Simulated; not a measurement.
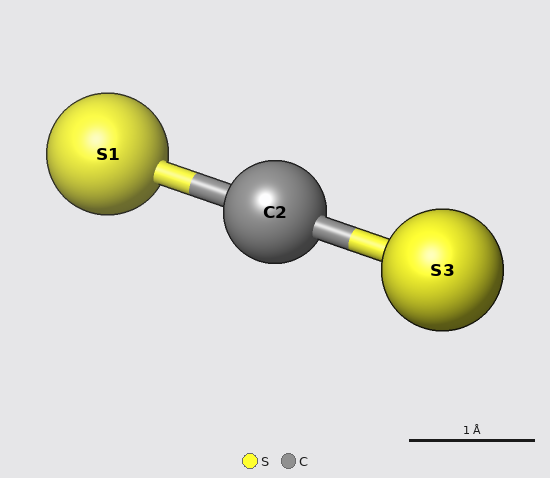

The computed structure is the end point of a PBE0-D4/def2-TZVP optimisation. No frequency run is at hand to confirm it as a minimum.

Which atoms are bonded, and how long are the bonds?

| bond | length (Å) | order |
| --- | --- | --- |
| S1–C2 | 1.548 | double |
| C2–S3 | 1.548 | double |

Cost: the PBE0-D4/def2-TZVP relaxation behind this (3 atoms in its input) took 2.2 s of wall time on 2 threads (processor not recorded). The program was a development build.
